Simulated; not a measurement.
# Ligand exchange: CClF3 + SiH3(SnH3) → SiH3(CF3) + SnH3Cl

Species: CClF3 `FC(F)(F)Cl`, singlet; SiH3(SnH3), singlet; SiH3(CF3), singlet; SnH3Cl `[Cl][SnH3]`, singlet. The partners trade Cl for SiH3: C–Cl and Sn–SiH3 bonds give way to C–SiH3 and Sn–Cl.

Shapes, held fixed at every level: PBE0-D4/def2-TZVP. Programs: an electronic-structure code. The zero-point and thermal change to 298 K, harmonic and unscaled (PBE0-D4/def2-TZVP), is +1.4 kJ/mol.

```csv
level,kind,ΔH(298 K) (kJ/mol),less CCSD(T)/def2-TZVPP
SPW92/def2-TZVPP,LDA,-72.6,+25.0
r2SCAN-D4/def2-TZVPP,meta-GGA,-95.1,+2.5
BHLYP-D4/def2-TZVPP,global hybrid,-110.6,-13.0
MP2/def2-TZVPP,perturbation theory,-99.5,-1.9
CCSD(T)/def2-SVP,coupled cluster or CI,-85.7,+11.9
CCSD/def2-TZVPP,coupled cluster or CI,-101.1,-3.5
CCSD(T)/def2-TZVPP,coupled cluster or CI,-97.6,0.0
```

The highest level, CCSD(T)/def2-TZVPP, gives ΔH(298 K) = -97.6 kJ/mol; the levels span -110.6 to -72.6. The column of differences is taken from that level and isn't an error. No measured value is set beside it here. For atoms past krypton def2 sets carry core potentials with scalar relativity. Outer-core shells of Sn are correlated, in sets that cover them unevenly.

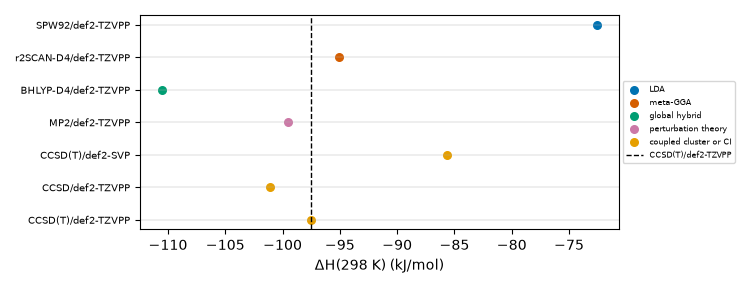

The values of the table, level by level.

Timing: 24 timed runs behind this (inputs of 5 to 8 atoms) needed 0.55 s to 2.1 min of wall time each (median 2.7 s), on 2 to 4 threads of Arm Neoverse V2 (where recorded). Some hosts were shared, so the times are rough. The program was a development build.
